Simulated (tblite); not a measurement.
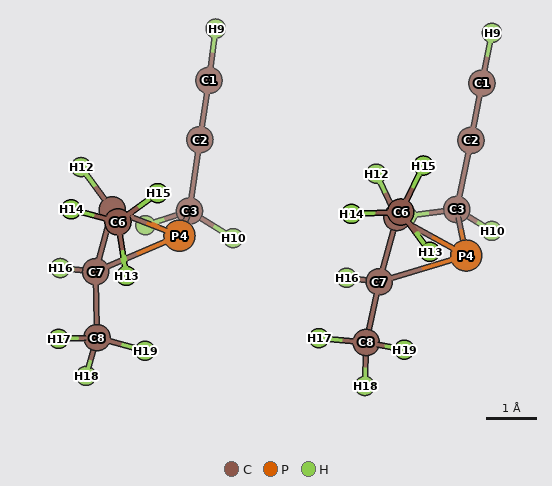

Two geometries of C$_{7}$H$_{11}$P, drawn at one scale. One is the start of a relaxation, the other its converged end. Style: ball-and-stick. Shown from a free direction.

All numbers below come from GFN2-xTB geometry optimisation, gas phase in tblite 0.8.0. 

Which of the two is the end point?

Answer. The right one is the relaxed one. Over 75 geometry steps the energy falls by 89.7 kJ/mol. The atom that moves furthest after the best rigid fit is an H atom (0.74 Å). Largest moves by element: H 0.74 Å, C 0.47 Å, P 0.46 Å. Some distances before and after: C–P 1.836 → 1.889 Å, C–P 1.811 → 1.858 Å, C–H 1.134 → 1.088 Å, C–H 1.120 → 1.094 Å. Bond angles that change, for instance: C–P–C 124.7° → 98.8°, C–P–C 111.5° → 100.0°, C–C–C 112.1° → 120.8°. Groups turn about C–C by about 30°. The run took 0.57 s on 1 thread of Arm Neoverse V1, with other jobs on the host.
